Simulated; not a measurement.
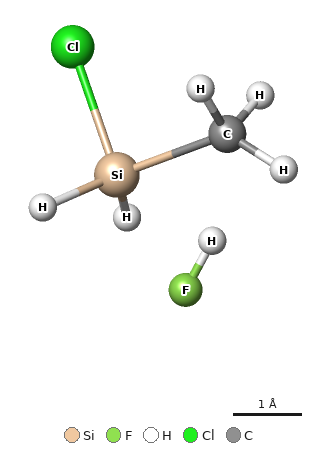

CH6ClFSi (started from a transition state, displaced along its imaginary mode), before the relaxation. The picture is a ball-and-stick view, seen at a tilt.

These are results of RKS PBE0-D4/def2-TZVP, not measurements.

Input file:
```yaml
crystal:
  periodic: [false, false, false]
  atoms:
    - {symbol: Si, position_ang: [-0.759523, 0.584118, -0.049061]}
    - {symbol: F, position_ang: [-1.032149, -1.449049, -0.517600]}
    - {symbol: H, position_ang: [-1.242075, 0.828073, -1.436498]}
    - {symbol: H, position_ang: [-1.772689, 0.318624, 1.006093]}
    - {symbol: Cl, position_ang: [-0.064451, 2.456649, 0.487989]}
    - {symbol: H, position_ang: [-0.236962, -1.253482, -0.303294]}
    - {symbol: C, position_ang: [0.970361, -0.308598, 0.146986]}
    - {symbol: H, position_ang: [1.221427, -0.082361, 1.182738]}
    - {symbol: H, position_ang: [1.603161, 0.267916, -0.527809]}
    - {symbol: H, position_ang: [1.312900, -1.361991, 0.010554]}
basis:
  gaussian: {orbitals: def2-TZVP}
hamiltonian: {xc: pbe0, dispersion: d4}
relax: {f_tol: 0.005, max_steps: 200}
```

Command:
```bash
dft run in.yaml --threads 3 --pin off --events-out ev --progress --plain --max-ram 6092MiB
```

Question: Where does the relaxation end?

Answer: H6 moves most after the best rigid fit: 1.46 Å. Largest moves by element: H 1.46 Å, F 1.03 Å, Cl 0.48 Å, Si 0.45 Å, C 0.39 Å. Some distances before and after: H6–C7 1.598 → 3.235 Å, Si1–F2 2.104 → 3.384 Å, Si1–H6 1.927 → 2.768 Å, Si1–C7 1.956 → 1.851 Å. Among the angles between lasting bonds that change: Si1–C7–H10 133.6° → 109.5°, Cl5–Si1–C7 95.2° → 110.9°, H3–Si1–H4 118.0° → 108.2°. After 67 accepted moves (80 points after the start) the energy has fallen by 1.465 eV. The largest force component goes from 8.4 to 0.0045 eV/Å. The line search rejected the trial steps at points 10, 13, 20, 23, 28, 34, 36, 41 and more of the run, counted from 0.

Final geometry:

```xyz
10

Si   -0.4011    0.8474   -0.1226
F    -1.2774   -2.4184   -0.2570
H    -0.7862    1.0352   -1.5397
H    -1.4937    0.0892    0.5626
Cl   -0.3655    2.6960    0.7745
H    -1.5667   -1.6468    0.1664
C     1.2247   -0.0151    0.0753
H     1.4794   -0.1241    1.1313
H     2.0206    0.5469   -0.4172
H     1.1660   -1.0103   -0.3734
```

After the run, drawn alike:

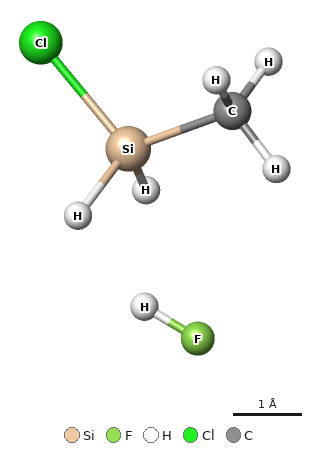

The PBE0-D4/def2-TZVP run behind this (10 atoms in its input) needed 2.9 min on 3 threads of Intel Xeon at 2.3 GHz. The host was shared with other jobs. The program was a development build.
